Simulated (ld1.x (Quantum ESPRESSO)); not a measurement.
**Fm: pseudopotential generation**

System: fermium (Fm, Z = 100), core [Xe] 4f14 5d10 6s2, reference valence 5f11 6p6 6d1 7s2 7p0, valence charge 20.
Method: ultrasoft potential, Wu–Cohen, scalar-relativistic, made with ld1.x (Quantum ESPRESSO) 7.5.

**Input**
```
 &input
   title='Fm', zed=100., rel=1, dft='WC', iswitch=3,
   config='[Rn] 5f11 6d1 7s2 7p0',
   nld=4, rlderiv=3.90, eminld=-4.0, emaxld=5.0, deld=0.02
 /
 &inputp
   pseudotype=3, tm=.true., lloc=-1, rcloc=1.35,
   nlcc=.true., new_core_ps=.true.,
   which_augfun='PSQ', rmatch_augfun_nc=.true.,
   file_pseudopw='Fm.UPF', file_wfcaegen='ae.wfc', file_wfcncgen='nc.wfc', file_beta='beta', file_chi='chi', file_wfcusgen='us.wfc'
 /
8
7S  1  0   2.00   0.00  1.70  2.25  0.0
7S  1  0   0.00   2.50  1.70  2.25  0.0
6P  2  1   6.00   0.00  2.25  3.05  0.0
7P  3  1   0.00   0.00  2.25  3.05  0.0
6D  3  2   1.00   0.00  3.25  3.60  0.0
6D  3  2   0.00   3.10  3.25  3.60  0.0
5F  4  3  11.00   0.00  1.25  1.50  0.0
5F  4  3   0.00   0.20  1.25  1.50  0.0
 &test
   configts(1)='5f11 6p6 6d1 7s2 7p0'
 /
```

Hardware: 1 CPU thread, shared host.

Launched with:
```bash
ld1.x < Fm.in > Fm.out
```

**Log**
```
     Program LD1 v.7.5
     --------------------------- All-electron run ----------------------------

     Fm
     scalar relativistic calculation

     atomic number is100.00
     dft =WC   lsd =0 sic =0 latt =0  beta=0.20 tr2=1.0E-14
     Exchange-correlation= WC
                           (   1   4  11   4   0   0   0)
     mesh =1297 r(mesh) =  98.97129 a.u. xmin = -7.00 dx = 0.01250
     1 Ry =  13.60569312 eV, c = 137.03599908

     n l     nl                  e(Ry)          e(Ha)          e(eV)
     1 0     1S 1( 2.00)    -10509.4582     -5254.7291   -142988.4634
     2 0     2S 1( 2.00)     -2030.9178     -1015.4589    -27632.0448
     2 1     2P 1( 6.00)     -1628.0204      -814.0102    -22150.3455
     3 0     3S 1( 2.00)      -526.2441      -263.1221     -7159.9163
     3 1     3P 1( 6.00)      -416.6748      -208.3374     -5669.1495
     4 0     4S 1( 2.00)      -140.5817       -70.2909     -1912.7118
     4 1     4P 1( 6.00)      -104.9765       -52.4883     -1428.2781
     3 2     3D 1(10.00)      -334.5825      -167.2913     -4552.2272
     5 0     5S 1( 2.00)       -32.5837       -16.2918      -443.3232
     5 1     5P 1( 6.00)       -21.1668       -10.5834      -287.9884
     4 2     4D 1(10.00)       -73.7052       -36.8526     -1002.8107
     6 0     6S 1( 2.00)        -4.7279        -2.3640       -64.3265
     5 2     5D 1(10.00)       -10.4474        -5.2237      -142.1444
     4 3     4F 1(14.00)       -42.0786       -21.0393      -572.5080
     6 1     6P 1( 6.00)        -2.0722        -1.0361       -28.1944
     5 3     5F 1(11.00)        -0.7122        -0.3561        -9.6896
     6 2     6D 1( 1.00)        -0.1191        -0.0596        -1.6209
     7 0     7S 1( 2.00)        -0.3606        -0.1803        -4.9063
     7 1     7P 1( 0.00)        -0.0764        -0.0382        -1.0397

     final scf error:  4.2E-15 reached in  28 iterations

     Etot =  -69462.765149 Ry,  -34731.382575 Ha, -945089.066095 eV

     Ekin =   85369.517622 Ry,   42684.758811 Ha, 1161511.458824 eV
     Encl = -179229.673594 Ry,  -89614.836797 Ha,-2438543.937457 eV
     Eh   =   25494.539441 Ry,   12747.269720 Ha,  346870.879940 eV
     Exc  =   -1097.148618 Ry,    -548.574309 Ha,  -14927.467402 eV

     normalization and overlap integrals

     s(1S/1S) =  1.000000  <r> =   0.0120  <r2> =    0.0002  r(max) =   0.0069
     s(2S/2S) =  1.000000  <r> =   0.0502  <r2> =    0.0030  r(max) =   0.0421
     s(2P/2P) =  1.000000  <r> =   0.0481  <r2> =    0.0028  r(max) =   0.0372
     s(3S/3S) =  1.000000  <r> =   0.1299  <r2> =    0.0194  r(max) =   0.1203
     s(3P/3P) =  1.000000  <r> =   0.1364  <r2> =    0.0216  r(max) =   0.1249
     s(4S/4S) =  1.000000  <r> =   0.2790  <r2> =    0.0878  r(max) =   0.2678
     s(4P/4P) =  1.000000  <r> =   0.3048  <r2> =    0.1054  r(max) =   0.2886
     s(3D/3D) =  1.000000  <r> =   0.1247  <r2> =    0.0181  r(max) =   0.1023
     s(5S/5S) =  1.000000  <r> =   0.5657  <r2> =    0.3577  r(max) =   0.5392
     s(5P/5P) =  1.000000  <r> =   0.6427  <r2> =    0.4636  r(max) =   0.6110
     s(4D/4D) =  1.000000  <r> =   0.3149  <r2> =    0.1140  r(max) =   0.2922
     s(6S/6S) =  1.000000  <r> =   1.2391  <r2> =    1.7164  r(max) =   1.1273
     s(5D/5D) =  1.000000  <r> =   0.7417  <r2> =    0.6244  r(max) =   0.6753
     s(4F/4F) =  1.000000  <r> =   0.3047  <r2> =    0.1078  r(max) =   0.2484
     s(6P/6P) =  1.000000  <r> =   1.5776  <r2> =    2.8109  r(max) =   1.3769
     s(5F/5F) =  1.000000  <r> =   1.0776  <r2> =    1.4266  r(max) =   0.8248
     s(6D/6D) =  1.000000  <r> =   3.2027  <r2> =   12.8074  r(max) =   2.1594
     s(7S/7S) =  1.000000  <r> =   3.5923  <r2> =   14.6548  r(max) =   3.0263
     s(7P/7P) =  1.000000  <r> =   5.8648  <r2> =   40.2427  r(max) =   4.5714

     ------------------------ End of All-electron run ------------------------

     --------------------- Generating US pseudopotential ---------------------

      Generating local potential from pseudized AE potential:
      Matching radius rcloc =   1.3500

      Local pseudo, rcloc= 1.343 Estimated cut-off energy=    14.00 Ry

      Computing core charge for nlcc:

       r > 0.82 : true rho core
      Core charge pseudized with two Bessel functions
      Integrated core pseudo-charge :  32.57
      Wfc-us  7S rcutus= 2.270  Estimated cut-off energy=    22.67 Ry
      Wfc-us  7S rcutus= 2.270  Estimated cut-off energy=    10.59 Ry
      Wfc-us  6P rcutus= 3.064  Estimated cut-off energy=     9.47 Ry
      Wfc-us  7P rcutus= 3.064  Estimated cut-off energy=    17.69 Ry
      Wfc-us  6D rcutus= 3.560  Estimated cut-off energy=     9.07 Ry
      Wfc-us  6D rcutus= 3.560  Estimated cut-off energy=    11.20 Ry
      Wfc-us  5F rcutus= 1.484  Estimated cut-off energy=    72.50 Ry
      Wfc-us  5F rcutus= 1.484  Estimated cut-off energy=    82.31 Ry

      Problem with multipole  2  0:  3  1 l3=  1     -0.0000410

     Q pseudized with Bessel functions
     Expected ecutrho=     371.7193 due to l1=  3   l2=  3

       Warning: n=1, l=0 expected 0 nodes, found 1
       Setting wfc to zero for this iteration
       (This warning will only be printed once per wavefunction)

       Zero norm: self consistency problem; state:  4 (l=  0, j=0.0)

 %%%%%%%%%%%%%%%%%%%%%%%%%%%%%%%%%%%%%%%%%%%%%%%%%%%%%%%%%%%%%%%%%%%%%%%%%%%%%%
     Error in routine chargeps (1):
     negative rho
 %%%%%%%%%%%%%%%%%%%%%%%%%%%%%%%%%%%%%%%%%%%%%%%%%%%%%%%%%%%%%%%%%%%%%%%%%%%%%%

     stopping ...
```

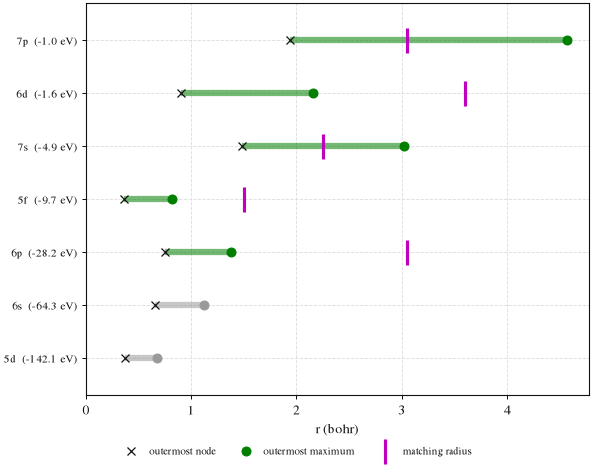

Outer shells of the all-electron reference atom: each bar runs from the outermost node (or the nucleus) to the outermost maximum of u(r); the tick is the radius chosen for the pseudo-wave. Shells without a tick have no pseudo-wave of their own. Levels, nodes and maxima are from ld1.x, scalar-relativistic.

- Radii against the shells: 6p: 3.05 bohr, outside the maximum; 5f: 1.50 bohr, outside the maximum; 7s: 2.25 bohr, between node and maximum; 6d: 3.60 bohr, outside the maximum; 7p: 3.05 bohr, between node and maximum.

**What the run reported**

| quantity | value |
| --- | --- |
| outcome | ended with an error |

**What went wrong**

The generator stopped with the message “chargeps: negative rho”. In words: the spherical valence density built from the smooth waves and the augmentation charge turned negative at some radius.

The calculation behind this lasted 0.21 s of wall time on one thread (processor not recorded).
